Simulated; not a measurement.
# Heat capacity of SiC from its phonons

SiC in the cubic space group Fm3̄m; a = 4.056 Å. The phonons behind the curve were computed with PBE by density-functional perturbation theory on 4 × 4 × 4 wavevectors (a plane-wave cutoff of 420 eV and 20 × 20 × 20 k-points), at the computed lattice constants.

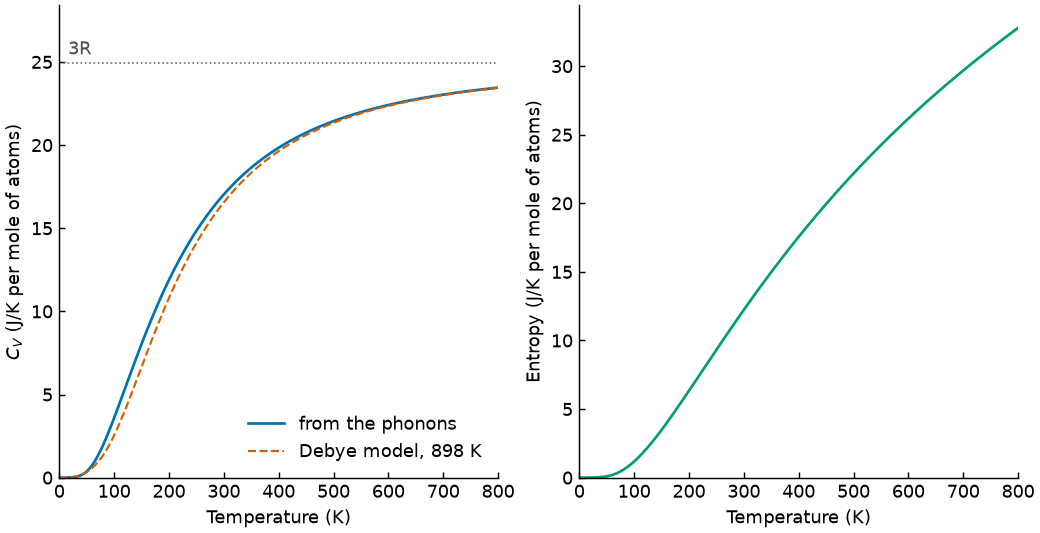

At 300 K the heat capacity is 17.0 J/K per mole of atoms, 68 % of the classical 3R = 24.9. Half of 3R is reached at 209 K and 90 % at 605 K. The highest phonon frequency is 814 cm⁻¹, which corresponds to 1171 K: far below that temperature the stiffest modes are hardly excited. The dashed line is a Debye model with 898 K, taken from the second moment of the spectrum. It departs most near 140 K, where it is 1.4 J/K lower than the sum over the computed modes. The vibrational entropy at 300 K is 12.2 J/K per mole of atoms. The calculation is harmonic and at constant volume, so a measured heat capacity at constant pressure lies somewhat higher at high temperature.

Run time: 3.1 min on 4 threads of Arm Neoverse V1, shared host (DFPT phonons, PBE, SiC, 2 atoms, k-mesh 20×20×20, cutoff 420 eV, q-mesh 4×4×4).
